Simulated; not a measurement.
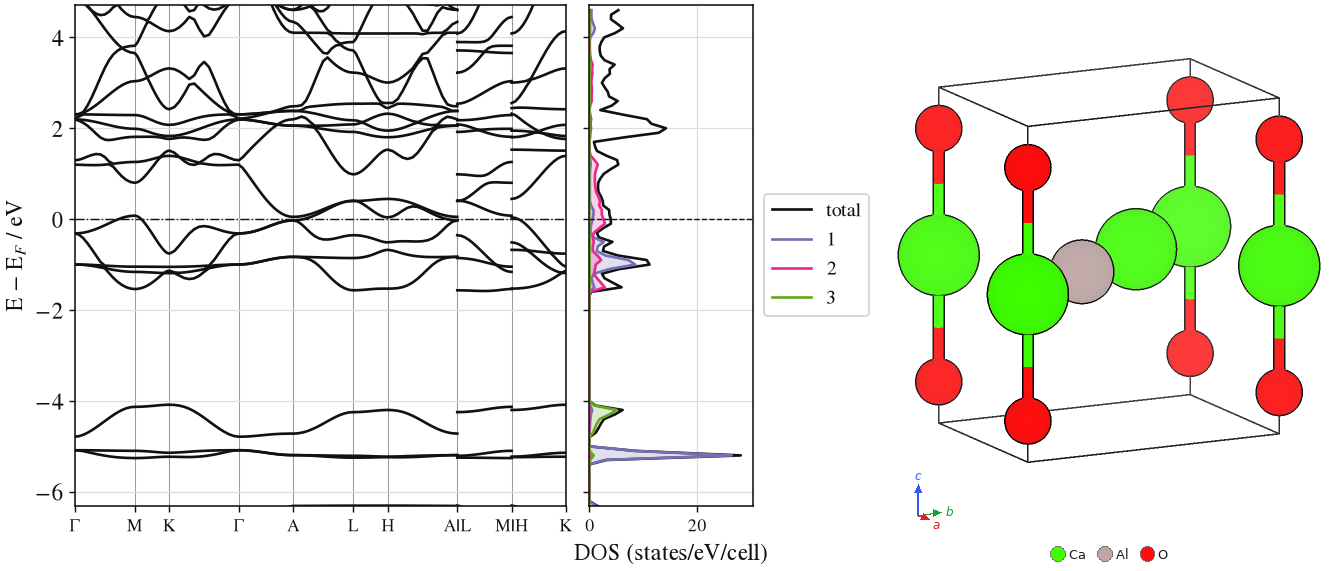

Band structure and density of states, beside the structure. Energies are counted from the Fermi level. The partial curves are projected on Löwdin-orthogonalised atomic shells; they sum to less than the total at higher energies, where shells without a projector contribute.

The material is Ca₂AlO₂, space group P-6m2 (No. 187), 5 atoms in the cell; a = 5.80 Å, b = 5.80 Å, c = 5.55 Å, α = 90.00°, β = 90.00°, γ = 120.00°.

DFT PBE, scalar-relativistic, plane waves, PAW, no spin polarisation, 6×6×8 k mesh, 420 eV cutoff.

Assign each number in the legend. The candidates: Al 3p, Al 3s, O 2p.

1 is O 2p; 2 is Al 3p; 3 is Al 3s.

Metal, semiconductor or insulator?

A metal: bands cross the Fermi level along this path.

The structure is an invented one, so it need not be a known or stable phase. The electron count is odd and the run has no spin polarisation, so a magnetic state may lie lower.

The PBE single point behind this (5 atoms in its input) needed 2 min (wall time) on one thread of Arm Neoverse V1, with a peak memory of 0.58 GiB. The host was shared with other jobs. The program was a development build.
